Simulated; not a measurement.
# Electron bands of 2H-MoS₂ bilayer, 2H (AA')

2H-MoS₂ bilayer, 2H (AA'), with a = 3.152 Å in the plane. These bands were taken from a PBE calculation by the program (a plane-wave cutoff of 420 eV and 18 × 18 × 1 k-points). Zero is the top of the valence band.

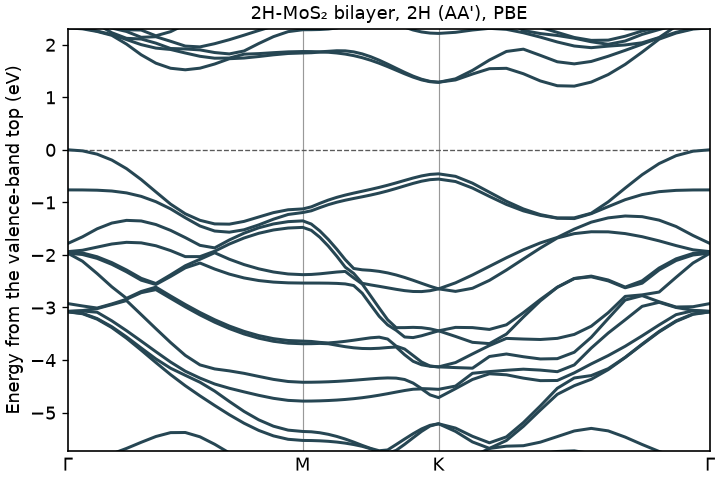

## Read from the plot

1. Where on the path does the valence band peak?
2. Where is the bottom of the conduction band?
3. Is the gap on this path direct, and how large is it?

## Answers

1. At Γ.
2. Between Γ and K (about 50 % of the way from Γ).
3. Indirect, 1.21 eV; the smallest vertical gap is 1.74 eV.

Gaps from PBE tend to fall short of measured ones, often by a third or more. Spin–orbit coupling isn't included.

The run (SCF, bands and DOS, PBE-D3(BJ), MoS2, 6 atoms, k-mesh 18×18×1, cutoff 420 eV) took 21 s on 4 threads of Arm Neoverse V2, shared host.
